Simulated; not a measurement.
# Do the band edges straddle the water levels? 12 monolayers, from honeycomb InP to 1T-SrCl2

To split water by light, a layer's conduction edge must lie above the H⁺/H₂ level and its valence edge under the O₂/H₂O level. At pH 0 these lie 4.44 and 5.67 eV under the vacuum level, and both rise by 0.059 eV per unit of pH. Which of these layers pass?

Set-up. Plane waves with PAW datasets (the program's set soft_2), PBE. Layers: cell and atoms relaxed with a dispersion term, band edges read against the vacuum level. For a layer with a dipole each edge is taken on the face that favours it, so that ionisation energy less affinity is the gap plus the vacuum step. “Narrowly” marks a verdict within 0.12 eV of turning.

The runs side by side:

| layer | gap (eV) | vacuum step (eV) | affinity (eV) | ionisation energy (eV) | margin for H₂ at pH 0 (eV) | margin for O₂ at pH 0 (eV) | passes at pH 0 | passes at pH 7 |
| --- | --- | --- | --- | --- | --- | --- | --- | --- |
| honeycomb InP | 1.14 | 1.03 | 3.50 | 5.67 | +0.94 | 0.00 | no, narrowly | yes |
| honeycomb GaAs | 1.23 | 0.78 | 3.56 | 5.57 | +0.88 | −0.10 | no, narrowly | yes |
| ZrSi2N4 | 1.28 | 0.00 | 4.92 | 6.20 | −0.48 | +0.53 | no | no |
| TiGe2N4 | 1.31 | 0.00 | 5.57 | 6.87 | −1.13 | +1.20 | no | no |
| Cl-CC-Cl chair | 1.51 | 0.00 | 2.35 | 3.85 | +2.09 | −1.82 | no | no |
| honeycomb CdS | 1.66 | 0.00 | 4.08 | 5.75 | +0.36 | +0.08 | yes, narrowly | no, narrowly |
| honeycomb AlAs | 1.80 | 0.82 | 2.98 | 5.61 | +1.46 | −0.06 | no, narrowly | yes |
| 1T-TiO2 | 2.74 | 0.00 | 5.57 | 8.31 | −1.13 | +2.64 | no | no |
| 1T-CdCl2 | 3.97 | 0.00 | 4.02 | 7.99 | +0.42 | +2.32 | yes | yes, narrowly |
| 1T-ZnF2 | 4.56 | 0.00 | 4.50 | 9.06 | −0.06 | +3.39 | no, narrowly | no |
| YCl3 | 5.02 | 0.00 | 3.34 | 8.35 | +1.10 | +2.68 | yes | yes |
| 1T-SrCl2 | 5.86 | 0.00 | 2.15 | 8.01 | +2.29 | +2.34 | yes | yes |

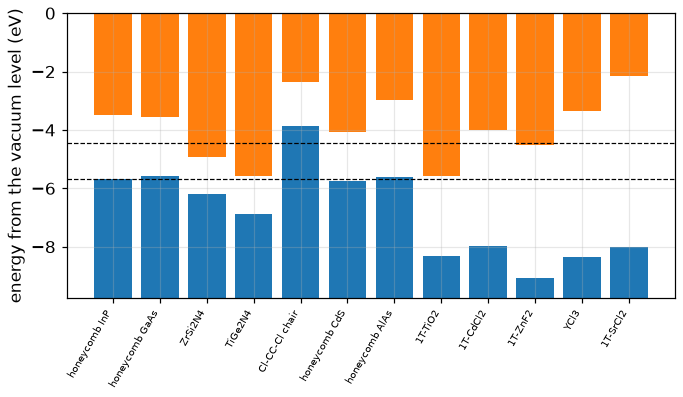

Valence bands (blue) and conduction bands (orange) against the two levels at pH 0 (dashed).

**Reading.** At pH 0, 4 of 12 pass (honeycomb CdS, 1T-CdCl2, YCl3 and 1T-SrCl2), and at pH 7, with the levels at 4.03 and 5.26 eV, 6. Of those that pass at either pH, 4 have a PBE gap under 3.1 eV, the edge of the visible. Worked for 1T-TiO2: 4.44 − 5.57 = −1.13 eV and 8.31 − 5.67 = +2.64 eV; both must be positive.

**Limits.** PBE gaps usually lie under quasiparticle gaps, so true gaps reach further into the ultraviolet and true edges lie further apart, which can turn a “no”; spin-orbit coupling, left out, raises the valence edges of selenides, bromides and arsenides, which can turn a narrow “yes”. honeycomb GaAs and honeycomb InP pass at one pH or both only through the vacuum step, which ions in water and photo-carriers would screen. On oxides the edges tend to follow the pH along with the water levels, so their pH 7 verdicts are weak. MA2Z4 layers are built with the outer anions above the metal atom, one of several stackings. Magnetic layers, layers with elements from Sn on and gaps under 1 eV are not in this series. Edges in vacuum ignore water at the surface, overpotentials, corrosion and solubility; the layers are built from prototypes and their stability was not tested. The table is a selection: not every member that was run is listed.

Measured cost of this study's runs, whether or not they are used above (cutoff 420 eV):

| run | level | formula | atoms | k-mesh | hardware | runs | wall time |
| --- | --- | --- | --- | --- | --- | --- | --- |
| cell relaxation | PBE-D3(BJ) | various | 2 to 7 | 12×12×1 | 2 threads of Arm Neoverse V2, shared host | 5 | 16 s to 1.7 min each |
| SCF, bands and DOS | PBE-D3(BJ) | various | 2 to 7 | 12×12×1 to 18×18×1 | 2 threads of Arm Neoverse V2, shared host | 5 | 7.4 to 36 s each |
| SCF and bands | PBE-D3(BJ) | various | 2 to 7 | 12×12×1 to 18×18×1 | 2 threads of Arm Neoverse V2, shared host | 9 | 7.4 to 25 s each |
| cell relaxation | PBE-D3(BJ) | TiGe2N4 | 7 | 12×12×1 | 2 threads of Intel Xeon Platinum 8375C at 2.90GHz (Ice Lake), shared host | 1 | 2.1 min |
| SCF, bands and DOS | PBE-D3(BJ) | TiGe2N4 | 7 | 18×18×1 | 2 threads of Intel Xeon Platinum 8375C at 2.90GHz (Ice Lake), shared host | 1 | 29 s |
| SCF and bands | PBE-D3(BJ) | TiGe2N4 | 7 | 18×18×1 | 2 threads of Intel Xeon Platinum 8375C at 2.90GHz (Ice Lake), shared host | 2 | 33 to 35 s each |
| cell relaxation | PBE-D3(BJ) | CCl; ZnF2 | 3 to 4 | 18×18×1 | 2 threads of Intel Xeon Platinum 8488C (Sapphire Rapids), shared host | 2 | 44 to 68 s each |
| SCF, bands and DOS | PBE-D3(BJ) | CCl; ZnF2 | 3 to 4 | 24×24×1 | 2 threads of Intel Xeon Platinum 8488C (Sapphire Rapids), shared host | 2 | 8.6 to 9.2 s each |
| SCF and bands | PBE-D3(BJ) | CCl; ZnF2 | 3 to 4 | 24×24×1 | 2 threads of Intel Xeon Platinum 8488C (Sapphire Rapids), shared host | 4 | 8.9 to 9.9 s each |
| cell relaxation | PBE-D3(BJ) | CdS | 2 | 12×12×1 | 2 threads of AMD EPYC 9R45 (Zen 5), shared host | 1 | 8.2 s |
| SCF, bands and DOS | PBE-D3(BJ) | CdS | 2 | 12×12×1 | 2 threads of AMD EPYC 9R45 (Zen 5), shared host | 1 | 2.7 s |
| SCF and bands | PBE-D3(BJ) | CdS | 2 | 12×12×1 | 2 threads of AMD EPYC 9R45 (Zen 5), shared host | 2 | 2.7 to 2.8 s each |
| cell relaxation | PBE-D3(BJ) | AlAs; YCl3 | 2 to 8 | 6×6×1 to 12×12×1 | 2 threads of Intel Xeon 6975P-C (Granite Rapids), shared host | 2 | 18 to 62 s each |
| SCF, bands and DOS | PBE-D3(BJ) | AlAs; YCl3 | 2 to 8 | 6×6×1 to 12×12×1 | 2 threads of Intel Xeon 6975P-C (Granite Rapids), shared host | 2 | 4.9 to 18 s each |
| SCF and bands | PBE-D3(BJ) | AlAs; YCl3 | 2 to 8 | 6×6×1 to 12×12×1 | 2 threads of Intel Xeon 6975P-C (Granite Rapids), shared host | 4 | 3.9 to 19 s each |
| cell relaxation | PBE-D3(BJ) | CdCl2 | 3 | 12×12×1 | 2 threads of Arm Neoverse V1, shared host | 1 | 41 s |
| SCF, bands and DOS | PBE-D3(BJ) | CdCl2 | 3 | 12×12×1 | 2 threads of Arm Neoverse V1, shared host | 2 | 20 s each |
| SCF and bands | PBE-D3(BJ) | CdCl2 | 3 | 12×12×1 | 2 threads of Arm Neoverse V1, shared host | 4 | 12 s each |
| SCF and bands | PBE, spin-orbit | CdCl2 | 3 | 12×12×1 | 2 threads of Arm Neoverse V1, shared host | 2 | 65 to 66 s each |
| SCF and bands | PBE-D3(BJ) | SrCl2 | 3 | 12×12×1 | 2 threads of Arm Neoverse V2, overloaded host | 3 | 27 to 31 s each |
| SCF, bands and DOS | PBE-D3(BJ) | SrCl2 | 3 | 12×12×1 | 2 threads of Arm Neoverse V2, overloaded host | 1 | 41 s |
| relaxation of atoms | PBE-D3(BJ) | SrCl2 | 3 | 12×12×1 | 2 threads of Arm Neoverse V2, shared host | 2 | 30 s each |
